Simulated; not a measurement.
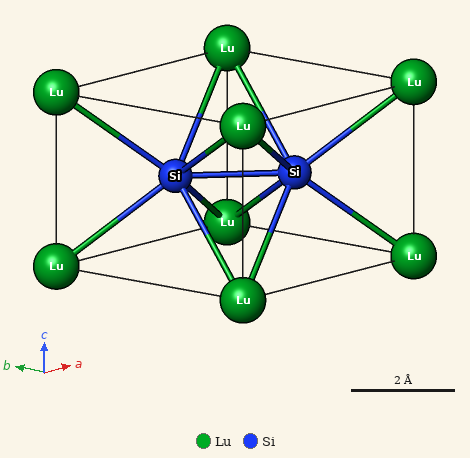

The structure (ball-and-stick view of the cell of the calculation, set on other vectors, seen at an oblique angle).

# Single-point calculation of LuSi₂

LuSi₂ (P6/mmm, 3 atoms in the cell), computed with DFT PBEsol, scalar-relativistic, plane waves, PAW, no spin polarisation.

The structure was built on a prototype by a generator; it need not be a known phase. It belongs to a series of runs on one base structure; here: bulk in the cell of the (1 0 1) plane.

## Input
```yaml
crystal:
  lattice:
    - [4.0564732917, 0.0, 0.0]
    - [-2.0282366458, 5.09370307, 0.0]
    - [2.0282366458, 2.4228408105, 2.5438305921]
  atoms:
    - { symbol: Lu, position: [0.0, 0.0, 0.0] }
    - { symbol: Si, position: [0.8333333333, 0.5, 0.8333333333] }
    - { symbol: Si, position: [0.1666666667, 0.5, 0.1666666667] }
basis:
  ecutwfc: 420
kpoints:
  mp_grid: { grid: [9, 7, 13] }
hamiltonian:
  xc: pbesol
scf:
  occupations: { method: gaussian, width: 0.1 }
output:
  forces: true
  stress: true
  eigenvalues: true
```

Machine: 2 threads of Arm Neoverse V1, 24 GiB of memory available, shared host.

Launch command:
```bash
dft run input.yaml --threads 2 --pin off --max-ram 5632MiB --backend cpu --events-out ev --progress --plain --runs-dir out
```

## The program's output
```
Warning: crystal.symmetry: narrowed to the stabiliser of the k-point mesh — unitary ops 24 → 2; excluded 22 operations that carry a point of the 9×7×13 mesh (shift [0, 0, 0]) off the mesh (the run samples exactly the mesh kpoints.mp_grid names, as under crystal.symmetry.detect: false, and its converged state has the mesh's symmetry, not the crystal's; ε∞, the Born charges and the force constants of a linear response (`dielectric:` by the response, `phonons.method: dfpt`) are averaged over those of the crystal's operations that the state keeps within a tolerance, where `mesh_tensors`, `unaveraged_element` or `gamma_mean_max_change_ev_ang2` stands beside them; a row that `dielectric.field_direction` solves alone is averaged likewise, with nothing beside; a Γ-centred mesh of equal divisions is mapped onto itself by every operation and keeps the whole group, as does a half-shifted one under kpoints.further_shifts: images)
Engine: dft, aarch64-unknown-linux-gnu
Pseudopotentials: kind: paw
Pseudopotential: Lu, paw, valence charge 25, recommended cutoff 420 eV (normal), Lu.paw
Pseudopotential: Si, paw, valence charge 4, recommended cutoff 420 eV (normal), Si.paw
Functional definition: PBEsol
  exchange = pbesol_x
  correlation = pbesol_c
Crystal: 3 atoms, lattice volume = 52.562 Å³
Basis set: ecut = 420 eV, 997 PW (Γ), exchange–correlation on 60×80×60 points (8 copies of the dense FFT grid, shifted against one another)
Bands: 21, of which v1, the nominal top of the filled ones, is band 17 counted from 1 (16 counted from 0)
Symmetry: 2 space group operations
k-points: 410 of 819
Non-local potential: Lu, projectors of the file, l = 0: 3, l = 1: 2, l = 2: 2, l = 3: 3
Non-local potential: Si, projectors of the file, l = 0: 2, l = 1: 2, l = 2: 2
PAW form: soft (Blöchl's): semilocal exchange-correlation on the pseudo side does not see the compensation charge
PAW frozen core: Lu, regenerated for the run's functional, and the local potential with it (the file was generated under x = pbe(κ = 0.804, μ = 0.2195149727645171), c = pbe(β = 0.06672455060314922))
PAW frozen core: Si, regenerated for the run's functional, and the local potential with it (the file was generated under x = pbe(κ = 0.804, μ = 0.2195149727645171), c = pbe(β = 0.06672455060314922))
PAW one-centre angular grid: Lu, 590 points (default); XC on 64 Gauss nodes
PAW one-centre angular grid: Si, 110 points (default); XC on 64 Gauss nodes
Initial density: superposition of atomic densities (neutral atoms: chi_scale 0, normalization atom), corrected by the library's trained network
Initial wavefunctions: pseudopotential atomic-orbital guess
Functional: x = pbesol(κ = 0.804, μ = 0.12345679012345678), c = pbesol(β = 0.046)
SCF iter   1: F=—  HF=-15855.969297 eV  |F-HF|=—  |Δ(HF+E_count)|=         —  Δρ=3.48e-3  dr2=1.26e-2  ethr=1.77e-3  ⟨swp⟩=6.7  Hψ=51030  notcnv=0
preconditioner: auto → Kerker (q_TF=auto, 2.525 Å⁻¹)  [metal: Δε(μ)=0.003 eV  Ē_g=11.942 eV  σ=0.100 eV  W_gap=0.02  n_scr=20 (ndim 8)  ℏωp=28.5 eV  f_vac=0.000  D(μ)=1.62/eV (n_scr^D=8)]
SCF iter   2: F=—  HF=-15855.966552 eV  |F-HF|=—  |Δ(HF+E_count)|=   2.75e-3  Δρ=2.17e-3  dr2=4.86e-3  ethr=3.82e-5  ⟨swp⟩=2.0  Hψ=17808  notcnv=0  defer=2
SCF iter   3: F=—  HF=-15855.965127 eV  |F-HF|=—  |Δ(HF+E_count)|=   1.42e-3  Δρ=2.68e-4  dr2=4.23e-5  ethr=1.47e-5  ⟨swp⟩=2.0  Hψ=13678  notcnv=0  defer=2
SCF iter   4: F=—  HF=-15855.965158 eV  |F-HF|=—  |Δ(HF+E_count)|=   3.06e-5  Δρ=3.81e-4  dr2=5.63e-5  ethr=1.28e-7  ⟨swp⟩=3.2  Hψ=19894  notcnv=0  defer=2
SCF iter   5: F=—  HF=-15855.965112 eV  |F-HF|=—  |Δ(HF+E_count)|=   4.61e-5  Δρ=6.78e-5  dr2=2.51e-6  ethr=1.28e-7  ⟨swp⟩=2.7  Hψ=16951  notcnv=0  defer=2
SCF iter   6: F=—  HF=-15855.965106 eV  |F-HF|=—  |Δ(HF+E_count)|=   6.19e-6  Δρ=1.75e-5  dr2=2.22e-7  ethr=7.62e-9  ⟨swp⟩=2.1  Hψ=15730  notcnv=0  defer=2
SCF iter   7: F=-15855.965106 eV  HF=-15855.965106 eV  |F-HF|=5.03e-8  |Δ(HF+E_count)|=   6.82e-8  Δρ=6.51e-6  dr2=3.39e-8  ethr=3.03e-10  ⟨swp⟩=9.4  Hψ=57732  notcnv=0
SCF 1 converged in 7 iterations: F = -15855.965106 eV  dr2 = 3.39e-8
  greatest PAW one-centre occupation: 0.998 electrons in one spin orbital (limit 2), on the Lu atom at site 0 (counted from 0), in its partial waves of l = 0
SCF converged after 7 iterations
Free energy (F): -15855.965106 eV
Harris-Foulkes:  -15855.965106 eV  (|F-HF|=5.03e-8)
Internal energy: -15855.957015 eV  (E = F + TS)
E sigma→0 (E₀):  -15855.961060 eV
Entropy (-TS):   -0.008091 eV (-2.697 meV/atom)
Fermi energy:    13.656324 eV
--- Per-component energies (eV) ---
  E_band       = 49.830696
  E_kinetic    = 506.845538
  E_local      = -7404.347314  (includes V_loc(G=0)·N_el)
  E_nonlocal   = 631.827823
  E_hartree    = 3163.132795
  E_xc         = -329.906315
  E_vxc        = -356.496608  (∫ρ·V_xc dr)
  E_paw        = -8252.303228  (= ΣΔE_a)
  E_vpaw       = 345.735163  (= ΣTr[D̂ρ^β])
  E_aug_tail   = 0.000060  (compensation charges beyond the density's cutoff)
  E_ewald      = -4172.461661
  E_core_change = 1.255289  (= ΣΔE_core)
  E_smearing   = -0.008091  (= −TS)
  E_closure    = -0.000000  (closes the sum)
  Σ components = -15855.965106   (vs F -15855.965106, Δ=0.00e0)
--- Forces (eV/Å), atoms counted from 1 ---
  atom   1  Lu     0.00000000     0.00000000     0.00000000
  atom   2  Si     0.03260793    -0.00053701    -0.00222043
  atom   3  Si    -0.03260793     0.00053701     0.00222043
  max |Σ_I F_I| component: 0.00e0 eV/Å
--- Stress (GPa, compression-positive) ---
        0.468980      -0.021647       0.098939
       -0.021647      -0.147704      -0.550843
        0.098939      -0.550843      -0.248538
  P = ⅓ Tr σ = 0.0242 GPa (0.242 kbar)
--- Band table (eV; the first three rows and the last of 410) ---
  k-point 0: bands = ["-42.5354", "-13.2512", "-13.2490", "-13.1805", "1.0163", "8.5427", "8.5949", "8.5952", "8.5966", "8.6113", "8.6113", "8.6379", "9.8785", "9.8815", "12.0883", "12.2536", "12.3440", "14.5491", "14.5540", "16.7429", "16.7448"]
  k-point 1: bands = ["-42.5350", "-13.2560", "-13.2494", "-13.1905", "1.1552", "8.5263", "8.5879", "8.5922", "8.5946", "8.6053", "8.6070", "8.6342", "9.4561", "9.9166", "11.1593", "12.8066", "13.0058", "14.3302", "14.3772", "16.9114", "17.0696"]
  k-point 2: bands = ["-42.5340", "-13.2690", "-13.2501", "-13.2172", "1.5496", "8.2894", "8.5703", "8.5745", "8.5865", "8.6083", "8.6093", "8.6283", "8.8645", "9.9488", "10.2421", "12.4323", "14.0438", "14.2170", "15.2724", "16.1768", "17.3559"]
  k-point 409: bands = ["-42.5295", "-13.3226", "-13.3122", "-13.2600", "3.7393", "5.5558", "8.5649", "8.6111", "8.6119", "8.6146", "8.6188", "8.6308", "8.6370", "8.9518", "10.0525", "10.3770", "13.1201", "16.2027", "17.2260", "17.4873", "18.5654"]
```

## Summary

| quantity | value |
| --- | --- |
| outcome | converged |
| space group (tolerance 0.01 Å) | P6/mmm (191) |
| electrons treated | 33 |
| free energy | −15855.9651 eV |
| Fermi energy | 13.656 eV |
| gap on the k-point mesh | none (metallic) |
| pressure | 0.02 GPa |
| largest force (length of the vector) | 0.033 eV/Å |
| wall time | 14 s (CPU time 29 s) |
| peak memory | 0.62 GiB |

## Notes

The program warns: the k-point mesh lowers the symmetry that the run can use.
